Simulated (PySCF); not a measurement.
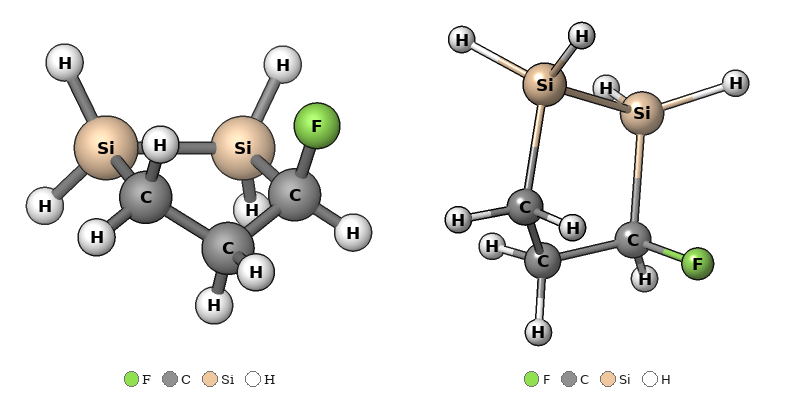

(Drawn from a calculation with PySCF.)

Both panels show the same species.

What is the molecular formula?

Answer. C3H9FSi2, 15 atoms: 3 carbon, 9 hydrogen, 1 fluorine and 2 silicon.

How many bonds of each kind are drawn?

Answer. 5 C–H, 4 Si–H, 2 C–C, 2 C–Si, 1 C–F, 1 Si–Si.

Run time: the PBE0-D3(BJ)/def2-SVP geometry optimisation behind this (15 atoms in its input) needed 27 s of wall time on one thread (processor not recorded).
